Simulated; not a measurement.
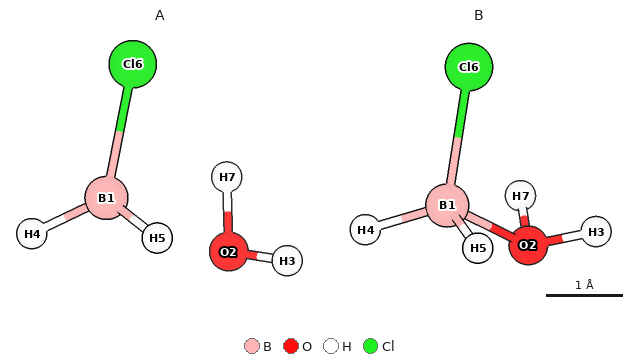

Two geometries of BH$_{4}$OCl, drawn at one scale. One is the start of a relaxation, the other its converged end. Style: ball-and-stick. Shown from a free direction.

Computed with RKS PBE-D4/def2-SVP. (no spin polarisation; force threshold 0.03 eV/Å; at most 50 steps)

Question: Which geometry has the lower energy?

Answer: Structure B is the relaxed one. The run was meant to prepare an end point of a later path (reaction) calculation, from a guessed geometry; whether the relaxed structure still is that end point isn't judged here. The energy falls by 0.514 eV in 18 accepted moves (20 points after the start). Largest force component: 0.86 eV/Å at the start, 0.0079 eV/Å at the end. The line search rejected the trial steps at points 18, 19 of the run, counted from 0. The forces were under the threshold at step 8 (counted from 0), but the run went on from there. The largest move after the best rigid fit is that of O2, 0.53 Å. By element the largest moves are O 0.53 Å, H 0.47 Å, B 0.41 Å, Cl 0.24 Å. Near-neighbour distances that change, for instance: B1–O2 2.595 → 1.675 Å, B1–Cl6 1.830 → 1.853 Å, B1–H4 1.210 → 1.217 Å, O2–H7 0.992 → 0.984 Å. New bonds form, among them: B1–O2 (2.59 → 1.67 Å). Bond angles that change, for instance: H4–B1–H5 125.7° → 118.7°, H4–B1–Cl6 117.2° → 113.5°, H5–B1–Cl6 116.3° → 113.8°. Cost: 34 s on 1 thread of Arm Neoverse V1 (shared host), peak memory 0.12 GiB.

Limits of the set-up: the start holds two separate molecules, 2.6 Å apart at their closest, whose relative position is a soft coordinate.
